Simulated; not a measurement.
```
Ti W
1.0
     3.18146    0.00000    0.00000
     0.00000    4.54326    0.00000
     0.00000    0.00000   22.78121
Ti W
8 12
Direct
  0.00000 0.00000 0.19583
  0.50000 0.50000 0.19583
  0.50000 0.00000 0.69583
  0.00000 0.50000 0.69583
  0.50000 0.00000 0.30417
  0.00000 0.50000 0.30417
  0.00000 0.00000 0.80417
  0.50000 0.50000 0.80417
  0.00000 0.00000 0.00000
  0.50000 0.50000 0.00000
  0.50000 0.00000 0.50000
  0.00000 0.50000 0.50000
  0.50000 0.00000 0.09773
  0.00000 0.50000 0.09773
  0.00000 0.00000 0.59773
  0.50000 0.50000 0.59773
  0.00000 0.00000 0.40227
  0.50000 0.50000 0.40227
  0.50000 0.00000 0.90227
  0.00000 0.50000 0.90227
```

Space group Fmmm; a structure generated by program, which may or may not match a known phase; computed without spin polarisation.

Theory: DFT PBE, scalar-relativistic, plane waves, PAW.

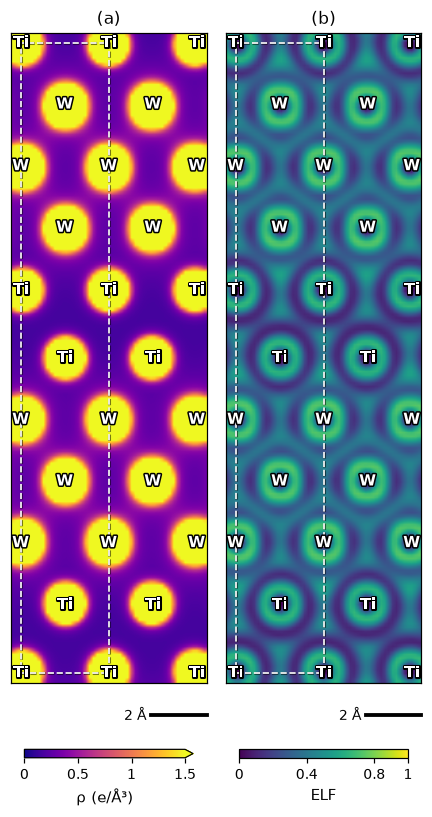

Ti$_{2}$W$_{3}$. (a) valence electron density; (b) electron localisation function on the (010) plane of the conventional cell.

The density is the valence pseudo-density of a PAW calculation; it isn't the true density close to the nuclei.

> What do the fields say about this system?

Atoms in the plane: Ti and W.
W–W (2.74 Å): ρ is about 0.42 e/Å³ halfway; the ELF is about 0.40 at the midpoint.
Ti–W (2.74 Å): ρ at the midpoint is about 0.31 e/Å³; the ELF is about 0.30 at the midpoint (no shared electron pair shows on this line).
Ti–Ti (2.94 Å): the density is about 0.17 e/Å³ at the midpoint; the ELF is about 0.20 at the midpoint (no localised pair shows between them).
Between the atoms the lowest density in this plane is 0.16 e/Å³.
The features right at Ti and W lie inside the PAW spheres, where the map follows smoothed inner orbitals and isn't to be read closely.

> Does the calculation give a band gap?

It is metallic or semimetallic at this level of theory: no gap opens.

Time and hardware: the PBE cell relaxation behind this (5 atoms in its input) needed 7 min of wall time on one thread of AMD EPYC 7R43 (Zen 3), with a peak memory of 1.2 GiB. Launch command: `dft run input.yaml --threads 1 --pin off --max-ram 3072MiB --backend cpu --events-out ev --progress --plain --runs-dir out`. The host was shared with other jobs. The program was a development build.
